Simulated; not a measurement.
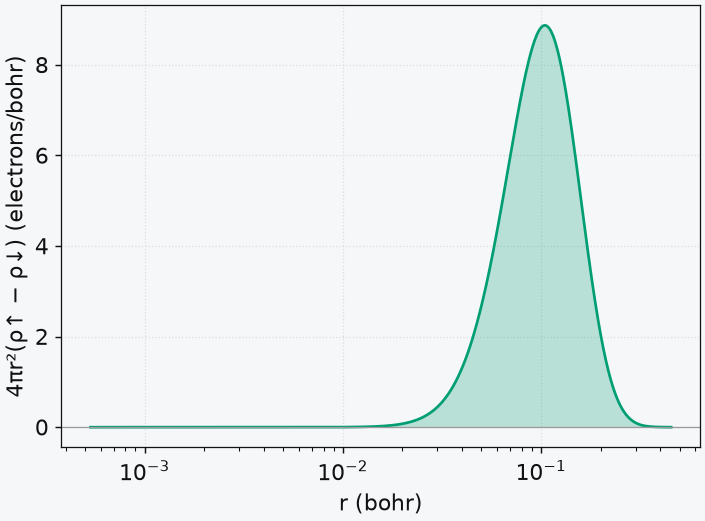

The plutonium ion Pu⁷⁵⁺; electrons: [Ar] 3d1 (high spin). Level of theory: scalar-relativistic Kohn-Sham, r2SCAN, spin-polarised, spherical densities, finite nucleus. Computed with the in-house radial solver.

```
Z 94
configuration [Ar] 3d1
relativity scalar-relativistic
functional r2scan,r2scan
spin polarised
nucleus finite rms 5.8948 fm
c 137.035999084
```

The plot shows the radial spin density.

### What does the plot show?

The curve integrates to 1 unpaired electron, held by 3d (+1). Its largest value, 8.87 electrons/bohr, lies near r = 0.10 bohr. Regions of the opposite sign are negligible.

The run behind this took 0.15 s of wall time on one thread (processor not recorded).
